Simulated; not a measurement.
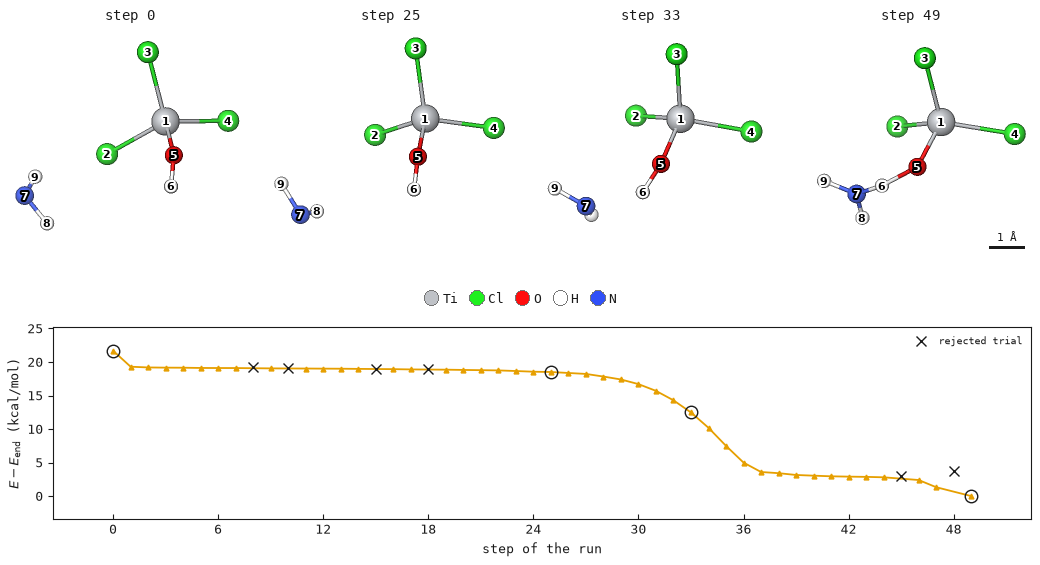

Frames of a relaxation of TiNH$_{3}$OCl$_{3}$ (multiplicity 2), marked on the history of the run. Style: ball-and-stick. Shown from a free direction.

The run was meant to prepare an end point of a later path (reaction) calculation, from a guessed geometry; whether the relaxed structure still is that end point isn't judged here.

Theory: UKS PBE/def2-SVP. Set-up: collinear spin; force threshold 0.03 eV/Å; at most 50 steps.

> Describe the path.

The relaxation stopped without meeting its thresholds, so the last structure isn't shown to be converged. It used up its limit of 50 steps. The energy falls by 21.7 kcal/mol in 43 accepted moves (49 points after the start). The largest force component goes from 1.5 to 0.45 eV/Å. The line search rejected the trial steps at points 8, 10, 15, 18, 45, 48 of the run, counted from 0. The forces were under the threshold at step 9 (counted from 0), but the run went on from there. H6 moves most after the best rigid fit: 2.94 Å. By element the largest moves are H 2.94 Å, N 1.95 Å, O 1.49 Å, Cl 1.34 Å, Ti 0.33 Å. Among the contacts that change: H6–N7 5.963 → 1.107 Å, Ti1–N7 5.236 → 3.361 Å, O5–H6 0.975 → 1.430 Å, Cl2–N7 2.932 → 2.564 Å. New bonds form, among them: H6–N7 (5.96 → 1.11 Å). Among the angles between lasting bonds that change: H8–N7–H9 99.9° → 113.3°, Cl2–Ti1–O5 107.8° → 95.9°, Cl3–Ti1–Cl4 110.3° → 115.4°. Among other motions, groups turn about Ti1–O5 by about 30°. The run took 82 s on 4 threads of Intel(R) Xeon(R) 6975P-C (Granite Rapids), on a shared host, peak memory 0.27 GiB. From step 0 to 25: H9 moves most (1.22 Å), energy −3.17 kcal/mol. From step 25 to 33: H6 moves most (1.27 Å), energy −6.04 kcal/mol. From step 33 to 49: H6 moves most (1.12 Å), energy −12.5 kcal/mol.

Limits of the set-up: the start holds two separate molecules, 2.9 Å apart at their closest, whose relative position is a soft coordinate and is computed without a dispersion correction.
